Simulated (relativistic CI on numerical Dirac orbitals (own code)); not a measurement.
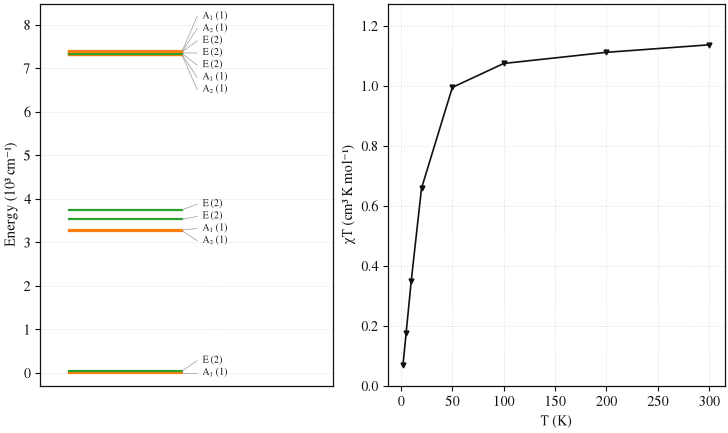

Fe⁴⁺ (3d⁴) in a field of D3d symmetry with 10Dq = 25,200, Dσ = 900, Dτ = 180 cm⁻¹. Labels give the double-group representation and, in brackets, the degeneracy; the lowest 13 of 141 levels are drawn. Computed by Dirac CI, KLI exchange-only orbitals, Breit term, model QED, valence Slater integrals scaled by 0.65 (radial Dirac CI code). One open-shell configuration in a parametric field without covalency; powder susceptibility by Van Vleck's formula.

Q: What does the figure show?

A: The free ion's lowest level is ⁵D₀. The ground level is A₁, a singlet, with total spin S = 1.01 (from expectation values). The next level lies at 45 cm⁻¹ (E). The field lowers the ground state by 22,100 cm⁻¹ against the free ion. χT is 0.0700 cm³ K mol⁻¹ at 2 K, 0.995 at 50 K and 1.14 at 300 K, an effective moment of 3.02 μB at room temperature.
